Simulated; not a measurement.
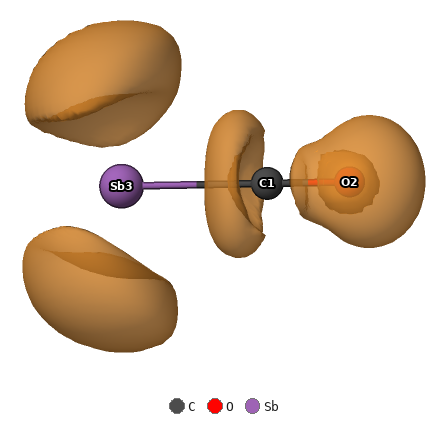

*COSb (SMILES O=[C]=[Sb]) (doublet). Isosurface of the ELF at 0.75 (orange), seen from one side. Only the valence region is drawn (cores and ρ < 0.01 e/Å³ removed).*

Geometry: PBE0-D3(BJ)/def2-SVP; core potentials replace the inner electrons of Sb.

The calculation used an electronic-structure code, isolated molecule in a Gaussian basis; Kohn-Sham density functional theory, functional PBE0.

| atom | x (Å) | y (Å) | z (Å) |
| --- | --- | --- | --- |
| C | 0.0000 | 0.0000 | -0.2953 |
| O | 0.0000 | 0.0000 | -1.4467 |
| Sb | 0.0000 | 0.0000 | 1.7420 |

Question: Describe the localisation domains.

Answer: The ELF exceeds this value in one lobe of the valence shell of C pointing towards Sb (polar bonds), one region on O in which the atom's valence shell and bonds are merged and two lobes on Sb, pointing away from the bonds (non-bonding electrons).

Values along some short contacts:
C–O (1.15 Å): the ELF peaks at about 0.85 between the atoms: a multiple bond. C–Sb (2.04 Å): the ELF peaks at about 0.90 in the valence shell of C, 0.5 Å from its nucleus, and drops to about 0.20 between the two atoms.

Timing: the run behind this (3 atoms in its input) took 9.6 s of wall time on one thread of Intel Xeon at 2.5 GHz (Skylake/Cascade Lake). Command: `dft run input.yaml --threads 1 --pin off --max-ram 2610MiB --events-out events.jsonl --progress --plain --runs-dir runs`. The host was shared, so the time is rough. The program was a development build.
